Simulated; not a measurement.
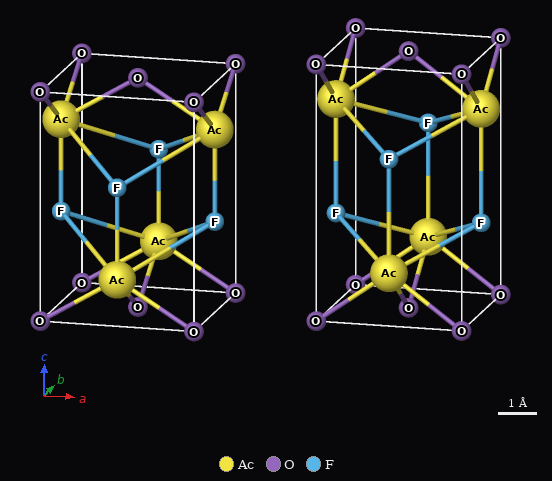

Two geometries of solid AcOF (built on the PbFCl type) (coarse preliminary run), drawn at one scale. One is the start of a relaxation, the other its converged end. A ball-and-stick model of the cell of the calculation, seen slightly off an axis.

Method: DFT PBE, scalar-relativistic, plane waves, PAW. (plane-wave cutoff 600 eV; k-point mesh 6 × 6 × 4; occupations gaussian; smearing width 0.05 eV; no spin polarisation; cell relaxed at fixed volume; force threshold 0.04 eV/Å; at most 40 steps)

> Which one is relaxed?

The left one is the relaxed one. The energy falls by 83.8 meV per atom in 6 accepted moves (9 points after the start). Largest force component: 1.3 eV/Å at the start, 0.017 eV/Å at the end. Pressure: −5.83 GPa at the start and −3.09 GPa at the end. The line search rejected the trial steps at points 1, 5 of the run. The SCF was repeated once at an unchanged geometry on a basis and grid sized afresh for the cell, which shifted the energy by 0.1 meV per atom at most. The largest moves relative to the cell, 0.29 Å, are those of F atoms. Largest moves by element: F 0.29 Å, Ac 0.02 Å. O stays in place. The drawn cell changes at constant volume: a = b 4.017 → 4.251 Å (+5.8 %), c 7.083 → 6.324 Å (−10.7 %). Some distances before and after: Ac–F 3.144 → 2.538 Å, Ac–F 3.019 → 3.243 Å. Bond angles that change, for instance: Ac–O–Ac 108.1° → 117.7°, Ac–O–Ac 110.2° → 105.5°, Ac–F–Ac 140.4° → 135.9°. The space group stays P4/nmm (No. 129). The run took roughly 7 core-minutes on a shared host.
